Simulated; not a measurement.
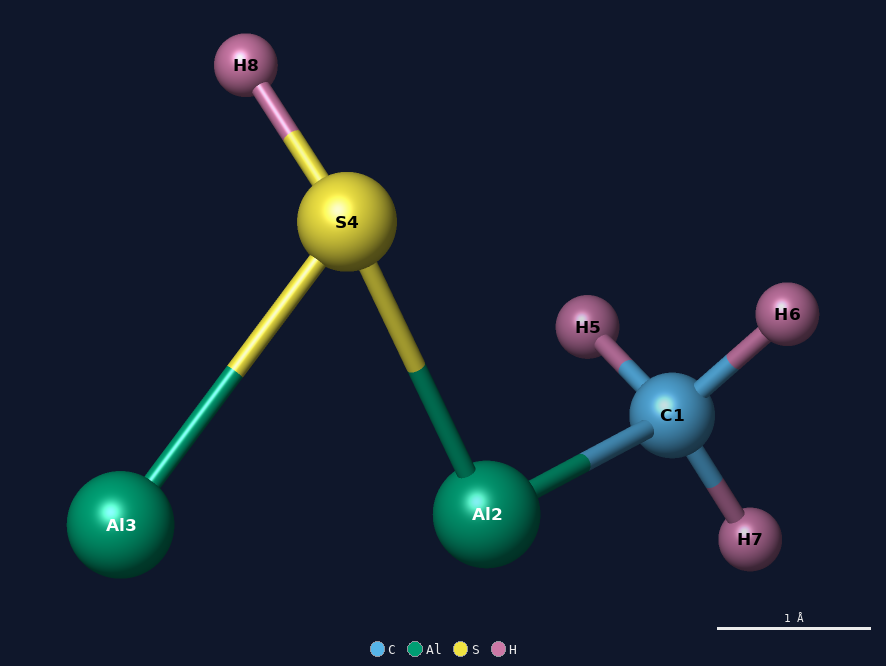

The view is orthographic, and the bar gives the scale. Computed geometry: PBE0-D4/def2-TZVP optimisation. No frequency run is at hand to confirm it as a minimum.

Reconstruct the coordinates (Å) as seen: x to the right, y up, z towards the viewer, origin at the mean of the atomic positions.

```xyz
8
CH4Al2S
C    1.13  -0.33  -0.97
Al  -0.09  -0.98   0.43
Al  -2.49  -1.05   1.75
S   -1.00   0.94   1.56
H    0.58   0.25  -1.72
H    1.89   0.34  -0.55
H    1.65  -1.14  -1.49
H   -1.67   1.97   1.00
```

The PBE0-D4/def2-TZVP run behind this (8 atoms in its input) needed 76 s on 2 threads of Arm Neoverse V1. The host was shared, so the time is rough. The program was a development build.
